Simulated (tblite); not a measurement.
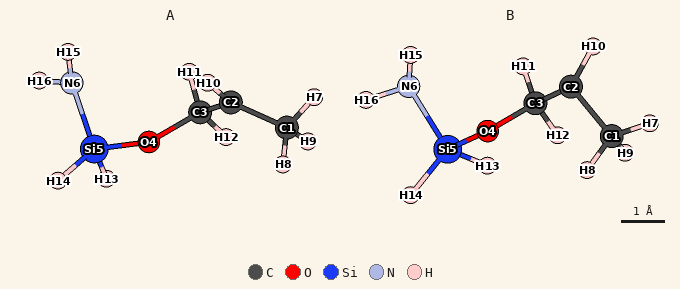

Two geometries of C₃H₁₀NOSi (multiplicity 2), drawn at one scale. One is the start of a relaxation, the other its converged end. A ball-and-stick model, seen at a tilt.

The calculation used tblite 0.8.0, GFN2-xTB geometry optimisation, gas phase. 

Q: Which geometry has the lower energy?

A: Structure A is the relaxed one. The largest move after the best rigid fit is that of H10, 1.64 Å. Largest moves by element: H 1.64 Å, O 0.48 Å, C 0.41 Å, Si 0.32 Å, N 0.11 Å. Among the contacts that change: O4–Si5 1.739 → 1.617 Å, Si5–N6 1.809 → 1.729 Å, N6–H15 1.072 → 1.009 Å, N6–H16 1.059 → 1.006 Å. Among the angles between lasting bonds that change: C3–O4–Si5 104.6° → 128.6°, C1–C2–C3 106.0° → 123.1°, Si5–N6–H16 104.8° → 118.8°. Among other motions, groups turn about Si5–N6 by about 50°, O4–Si5 by about 25°. After 142 geometry steps the energy has fallen by 135.0 kJ/mol. The run took 0.84 s on 1 thread of Arm Neoverse V1, with other jobs on the host.
